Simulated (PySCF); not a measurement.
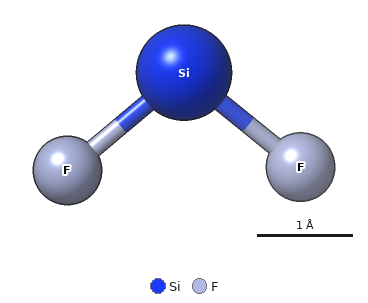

The structure as given in the input (ball-and-stick view, seen at a tilt). Bond lengths as drawn: F–Si 1.60 Å.

SiF2: frequency calculation

The run: frequency calculation of SiF2. Method and program: RKS PBE0-D4/def2-TZVP, density fitting (PySCF 2.14.0).

The geometry comes from this level: PBE0-D4/def2-TZVP.

**Input file**
```python
import json, numpy as np
from pyscf import gto, scf, dft, mp, cc
EV, BOHR = 27.211386245988, 0.529177210903
mol = gto.M(atom="""
Si -0.634126 -0.307847 1.187984
F -1.662496 0.361402 0.158649
F 0.219011 0.973729 1.629507
""", basis="def2-tzvp", charge=0, spin=0, max_memory=7225, verbose=0)
def mean_field(mol, dm=None):
    mf = dft.RKS(mol, xc="pbe0").density_fit()
    mf.conv_tol = 1e-9; mf.grids.level = 4
    mf.kernel(dm0=dm)
    if not mf.converged: mf = mf.newton().run(mf.mo_coeff, mf.mo_occ)
    assert mf.converged
    return mf
def d4(mol):
    from pyscf.dispersion.dftd4 import DFTD4Dispersion
    real = gto.M(atom=[(mol.atom_pure_symbol(i), mol.atom_coord(i)) for i in range(3)], unit='B', charge=mol.charge, spin=None, basis='def2-svp', verbose=0)
    r = DFTD4Dispersion(real, xc="pbe0", atm=True).get_dispersion(grad=True); return r["energy"], r["gradient"]
def energy_and_gradient(mol, dm=None):
    mf = mean_field(mol, dm); e, g = d4(mol)
    return mf, (mf.e_tot + e) * EV, (mf.nuc_grad_method().kernel()[:3] + g) * EV / BOHR
out = {}
from pyscf.hessian import thermo
mf = mean_field(mol); n = mol.natm; h = mf.Hessian().kernel(); x0 = mol.atom_coords()
for i in range(n):
    for a in range(3):
        g = []
        for s in (1, -1):
            x = x0.copy(); x[i, a] += s * 0.005; g.append(d4(mol.set_geom_(x, unit='B', inplace=False))[1])
        h[i, :, a, :] += (g[0] - g[1]) / 0.01
w = thermo.harmonic_analysis(mol, h, imaginary_freq=False)['freq_wavenumber']; r = w[w > 0] * 1.239842e-4; T = [298.15, 498.15, 698.15, 898.15]
print("Vibrations: " + " ".join(f"{a:.2f}" for a in w) + f" cm⁻¹, zero-point energy {r.sum() / 2:.6f} eV")
A = [r.sum() / 2 + 8.617333e-5 * t * np.log(1 - np.exp(-r / 8.617333e-5 / t)).sum() for t in T]
out.update(energy=(mf.e_tot + d4(mol)[0]) * EV, converged=True, hessian=(h.transpose(0, 2, 1, 3).reshape(3 * n, -1) * EV / BOHR**2).round(5).tolist(), temperatures=T, free_energy=A)
out['s2'] = mf.spin_square()[0]; out['nelec'] = mol.nelec
print(f"Total energy {out['energy']:.6f} eV, <S^2> {out['s2']:.4f}")
json.dump(out, open("out.json", "w"), default=float)
```

Launch command:
```bash
OMP_NUM_THREADS=4 python run.py
```

**What the program printed**
```
Vibrations: 338.32 854.43 869.78 cm⁻¹, zero-point energy 0.127860 eV
Total energy -13308.035333 eV, <S^2> 0.0000
```

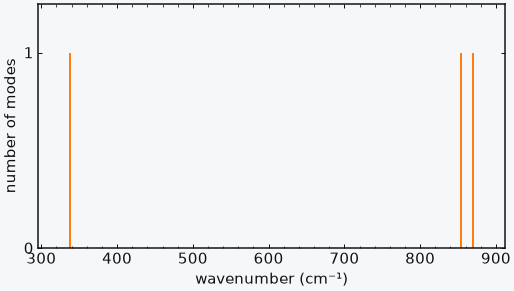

Harmonic vibrational wavenumbers from the force constants; neighbouring modes closer than 3 cm⁻¹ are counted in one stick. 3 modes from 338 to 870 cm⁻¹, none imaginary.

**Summary**

- outcome: converged
- total energy: −13308.0353 eV
- hardware: 4 threads of Arm Neoverse V1, 23 GiB of memory available, shared host
- wall time: 21 s (CPU time 72 s)
- peak memory: 1.3 GiB
